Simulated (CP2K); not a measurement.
# Benzoic acid: bond lengths and angles

Benzoic acid (C₇H₆O₂), its geometry optimised with PBE in CP2K. Hydrogen atoms carry no label.

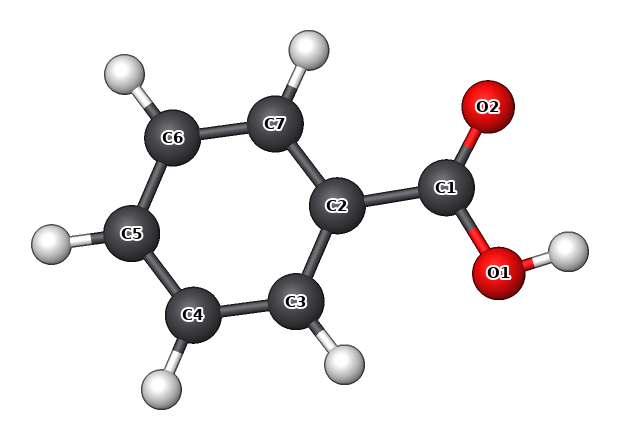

All atoms other than hydrogen lie in one plane, to within 0.01 Å. Among the bonds without hydrogen the shortest is a C–O bond with 1.224 Å, the longest a C–C bond with 1.485 Å. The six bonds of the carbon ring measure 1.394–1.405 Å, between a single bond (about 1.54 Å) and a double bond (about 1.34 Å), as usual in a benzene ring.

| bond | length (Å) |
| --- | --- |
| O1–C1 | 1.377 |
| C1–O2 | 1.224 |
| C1–C2 | 1.485 |
| C2–C3 | 1.405 |
| C2–C7 | 1.404 |
| C3–C4 | 1.395 |
| C4–C5 | 1.399 |
| C5–C6 | 1.399 |
| C6–C7 | 1.394 |

| angle | degrees |
| --- | --- |
| O1–C1–O2 | 121.6 |
| O1–C1–C2 | 112.7 |
| O2–C1–C2 | 125.7 |
| C1–C2–C3 | 121.8 |
| C1–C2–C7 | 118.3 |
| C3–C2–C7 | 119.9 |
| C2–C3–C4 | 119.9 |
| C3–C4–C5 | 120.1 |
| C4–C5–C6 | 120.1 |
| C5–C6–C7 | 120.0 |
| C2–C7–C6 | 120.0 |

Cost of the run (CP2K, relaxation, PBE, C7H6O2, 15 atoms, basis TZV2P-MOLOPT): 6 min of wall time on 2 threads of Arm Neoverse V1, shared host.
